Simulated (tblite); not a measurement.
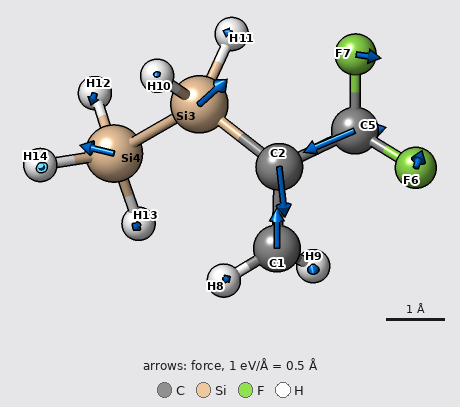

Starting geometry of C3H8F2Si2 (charge −1, multiplicity 2) with the computed forces as blue arrows. Style: ball-and-stick. Shown at a tilt.

All numbers below come from tblite 0.8.0, GFN2-xTB geometry optimisation, gas phase. 

> Is this structure relaxed? If not, where do the atoms go?

It isn't relaxed: the largest force vector, on a C atom, is 1.98 eV/Å. The final displacements have little in common with the starting forces (cosine between the two patterns 0.22). The largest move after the best rigid fit is that of an H atom, 1.61 Å. Largest moves by element: H 1.61 Å, F 1.52 Å, C 0.66 Å, Si 0.25 Å. Some distances before and after: Si–Si 2.198 → 2.283 Å, C–C 1.467 → 1.402 Å, C–C 1.513 → 1.461 Å, H–Si 1.487 → 1.525 Å. Bond angles that change, for instance: Si–Si–H 108.4° → 119.4°, C–Si–H 110.0° → 120.7°, H–Si–H 111.5° → 101.9°. Among other motions, groups turn about Si–Si by about 25°. The energy falls by 1.016 eV in 167 geometry steps. The run took 1 s on 1 thread of Arm Neoverse V2, with other jobs on the host.
